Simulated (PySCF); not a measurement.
```xyz
3
charge 0, multiplicity 1
Ge    0.0000    0.0000    0.0000
S     0.0000    0.0000    2.0170
S     0.0000    0.0000   -2.0170
```

What structure does this define?

The molecule is GeS2. This geometry has D∞h symmetry. All atoms lie on one line. Coordination: 1 Ge linear.

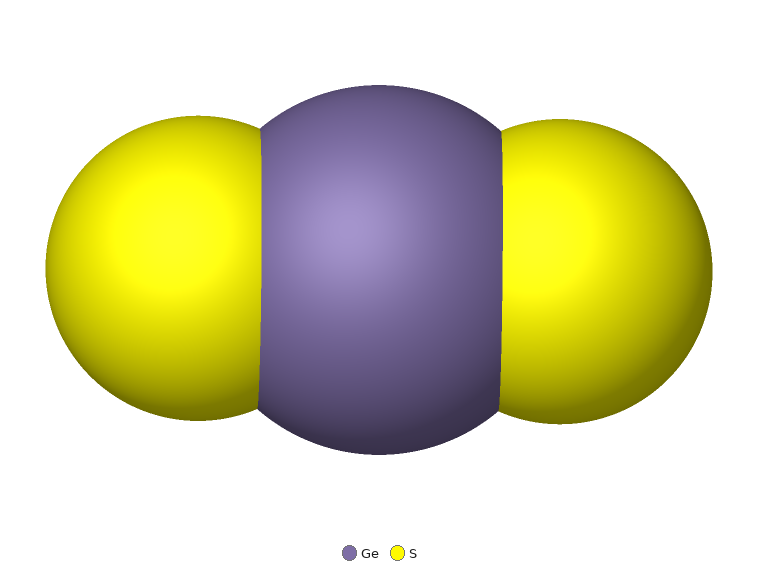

Source: calculation with PySCF.

Cost: the PySCF run behind this (3 atoms in its input) took 11 s of wall time on 4 threads of Arm Neoverse V2. The host was shared, so the time is rough.
